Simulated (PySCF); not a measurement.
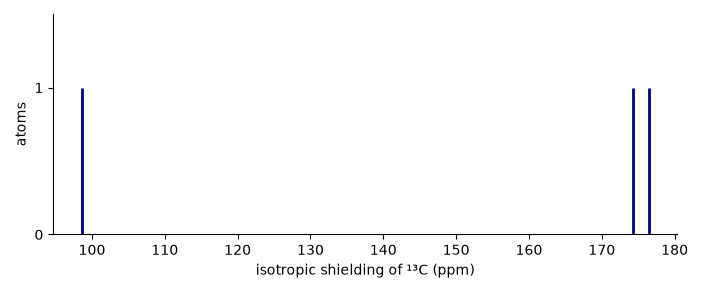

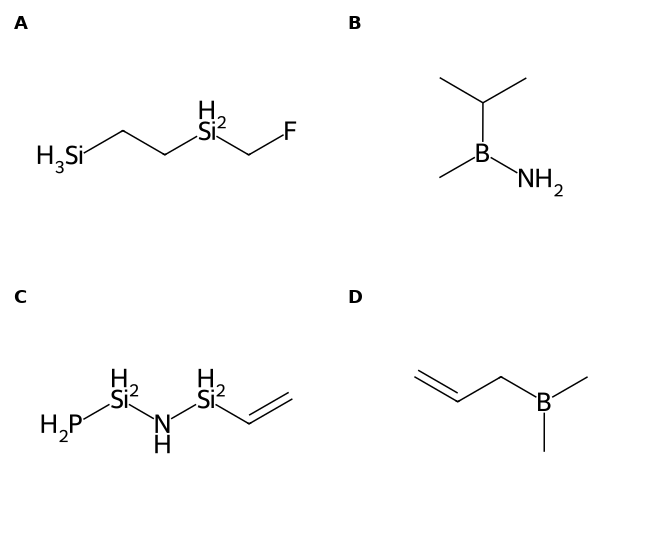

The sticks are computed shieldings of one of the molecules, for one fixed geometry (PBE0-D3(BJ)/def2-SVP) with near-equal lines merged to their mean. Low shielding means a high chemical shift. Method: GIAO LDA/pcSseg-1 NMR shielding, non-relativistic, gas phase (PySCF 2.14.0).

> Which molecule gives this pattern?

A, `FC[SiH2]CC[SiH3]`. Its 3 C atoms give lines at 98.6, 174.2, 176.4 ppm.

Timing: 4 timed runs behind this (LDA/pcSseg-1 NMR shielding; inputs of 16 to 18 atoms) needed 20 to 22 s of wall time each, on one thread (processor not recorded).
